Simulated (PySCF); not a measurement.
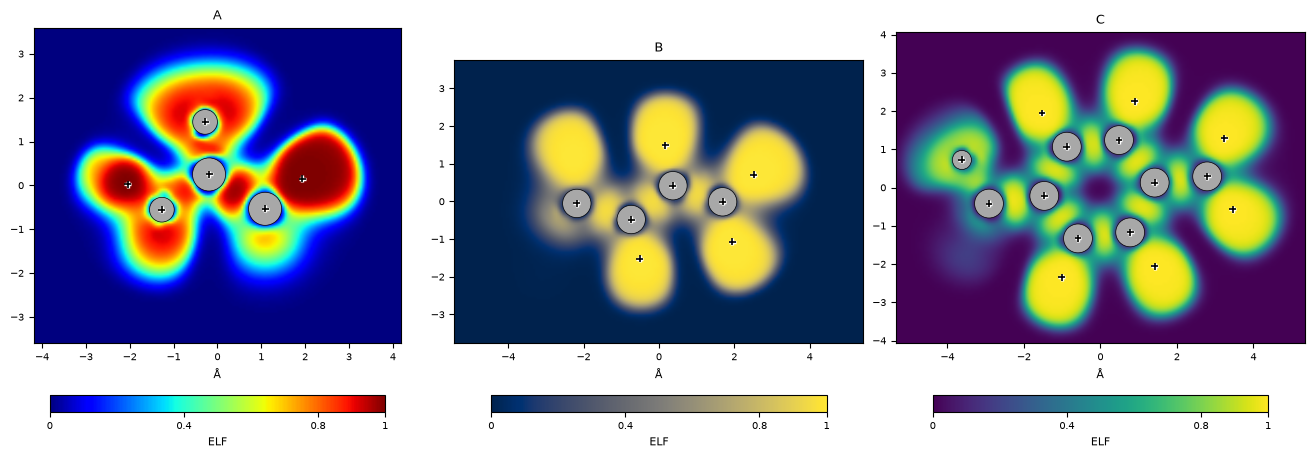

The ELF of 3 systems, each on a plane through atoms (crosses mark nuclei in the plane; grey discs cover the cores).

Level of theory: DFT single point, gas phase, functional wB97X (PySCF 2.14.0, density-fitted response routines).

System 1: C₂H₄O₂ (acetic acid), the plane of atoms C1, C2 and O3. Geometry: PBE0-D3(BJ)/def2-SVP.

```xyz
8

C    -0.8214   -0.1295   -0.4842
C     0.4365    0.3488    0.1759
O     0.8554    1.4751    0.1592
O     1.0715   -0.6464    0.8153
H    -1.5078   -0.5354    0.2734
H    -1.2964    0.7010   -1.0170
H    -0.5894   -0.9466   -1.1823
H     1.8634   -0.2508    1.2110
```

System 2: C₈H₆F₃ (SMILES [CH2-]c1ccc(C(F)(F)F)cc1) (charge −1), the plane of atoms C1, C2 and C3. Geometry: PBE0-D3(BJ)/ma-def2-SVP.

```xyz
17

C    -2.8504    0.0523    0.3358
C    -1.4783    0.0099    0.1884
C    -0.7646    0.7527   -0.8319
C     0.6024    0.7031   -0.9713
C     1.4110   -0.0795   -0.1140
C     2.8586   -0.1835   -0.2795
F     3.3055   -1.4197   -0.6926
F     3.5716    0.0227    0.8705
F     3.3614    0.6854   -1.1840
C     0.7480   -0.8236    0.8942
C    -0.6163   -0.7844    1.0435
H    -3.4717    0.6618   -0.3262
H    -3.3528   -0.5237    1.1179
H    -1.3473    1.3785   -1.5158
H     1.0800    1.2874   -1.7632
H     1.3410   -1.4447    1.5743
H    -1.0838   -1.3727    1.8402
```

System 3: C₆H₁₀ (charge +1, doublet), the plane of atoms C1, C2 and H9. Geometry: PBE0-D3(BJ)/ma-def2-SVP.

```json
{"atom": "C", "x (Å)": "-2.4615", "y (Å)": "-0.5606", "z (Å)": "-0.5880"}
{"atom": "C", "x (Å)": "-1.3676", "y (Å)": "-0.3806", "z (Å)": "0.2431"}
{"atom": "C", "x (Å)": "-0.0220", "y (Å)": "-0.5729", "z (Å)": "-0.1904"}
{"atom": "C", "x (Å)": "1.1763", "y (Å)": "-0.5599", "z (Å)": "0.7377"}
{"atom": "C", "x (Å)": "1.7833", "y (Å)": "0.6730", "z (Å)": "0.0274"}
{"atom": "C", "x (Å)": "0.4641", "y (Å)": "1.0435", "z (Å)": "-0.6201"}
{"atom": "H", "x (Å)": "-2.3371", "y (Å)": "-0.8354", "z (Å)": "-1.6405"}
{"atom": "H", "x (Å)": "-3.4808", "y (Å)": "-0.4561", "z (Å)": "-0.2055"}
{"atom": "H", "x (Å)": "-1.5345", "y (Å)": "-0.0380", "z (Å)": "1.2722"}
{"atom": "H", "x (Å)": "0.0985", "y (Å)": "-1.1533", "z (Å)": "-1.1159"}
{"atom": "H", "x (Å)": "1.7886", "y (Å)": "-1.4716", "z (Å)": "0.7015"}
{"atom": "H", "x (Å)": "0.8923", "y (Å)": "-0.3495", "z (Å)": "1.7782"}
{"atom": "H", "x (Å)": "2.5344", "y (Å)": "0.3842", "z (Å)": "-0.7205"}
{"atom": "H", "x (Å)": "2.1942", "y (Å)": "1.4453", "z (Å)": "0.6933"}
{"atom": "H", "x (Å)": "0.3694", "y (Å)": "1.1423", "z (Å)": "-1.7089"}
{"atom": "H", "x (Å)": "-0.1376", "y (Å)": "1.7932", "z (Å)": "-0.0918"}
```

> Match each panel to its system.

Panel A is system 1, C₂H₄O₂: the plane holds C, O and H. C–O (1.20 Å): the ELF peaks at about 0.85 between the atoms: a short, multiple covalent bond. Panel B is system 3, C₆H₁₀: the plane holds C and H. C–C (1.39 Å): the ELF peaks at about 0.95 between the atoms: localised, covalent bonding. Panel C is system 2, C₈H₆F₃: the plane holds C, F and H. C–F (1.35 Å): the ELF peaks at about 0.85 between the atoms, as expected for a shared but strongly polarised pair.

Time and hardware: 3 timed runs behind this (inputs of 8 to 17 atoms) took 4.5 to 51 s of wall time each, on one thread of Arm Neoverse V1 or Arm Neoverse V2. The hosts were shared with other jobs.
